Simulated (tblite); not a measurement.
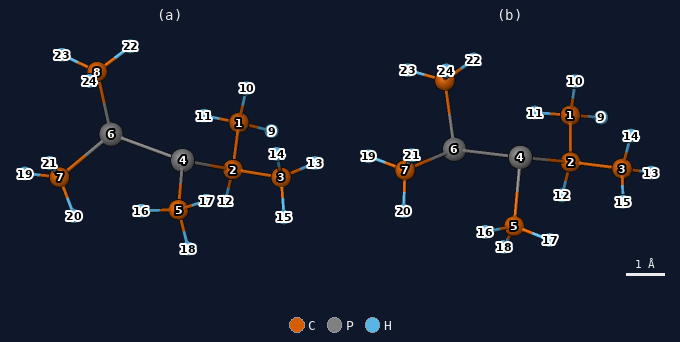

The structure of C6H16P2 before (left) and after (right) a relaxation, at one scale.

The picture is a ball-and-stick view, seen from a free direction.

Method: tblite 0.8.0, GFN2-xTB geometry optimisation, gas phase. 

Summarise the run.

The energy falls by 41.2 kcal/mol in 185 geometry steps. The largest move after the best rigid fit is that of H17, 1.37 Å. Largest moves by element: H 1.37 Å, C 0.72 Å, P 0.46 Å. Among the contacts that change: C2–P4 1.837 → 1.884 Å, P4–P6 2.164 → 2.205 Å, C7–H19 1.126 → 1.089 Å, P4–C5 1.826 → 1.858 Å. Among the angles between lasting bonds that change: C5–P4–P6 115.5° → 97.7°, C2–P4–C5 115.0° → 97.4°, C2–P4–P6 115.3° → 97.8°. Among other motions, groups turn about P6–C7 by about 35°, C2–C3 by about 25°.
